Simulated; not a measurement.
# Work function of Nb(100)

A slab of Nb(100) between vacuum on both sides (HSE06, 8 × 8 k-points in the plane). The curve is the electrostatic potential energy of an electron, averaged over planes parallel to the surface; zero is the Fermi level.

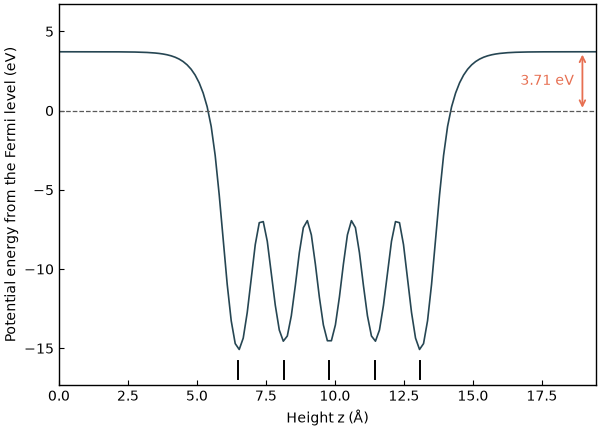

Away from the slab the potential is flat, and its height above the Fermi level is the work function: 3.71 eV on both faces. The ticks at the foot mark the five atomic layers, 6.6 Å from the first to the last. Near the atoms the curve depends on how their cores are smoothed; only its flat parts count here. With so few layers the work function can still change by about a tenth of an eV as the slab grows.

Unless a measurement is named, the values are calculated.

Measured cost: 2.3 min on 2 threads of Arm Neoverse V2, shared host (SCF, HSE06, Nb, 5 atoms, k-mesh 8×8×1, cutoff 420 eV).
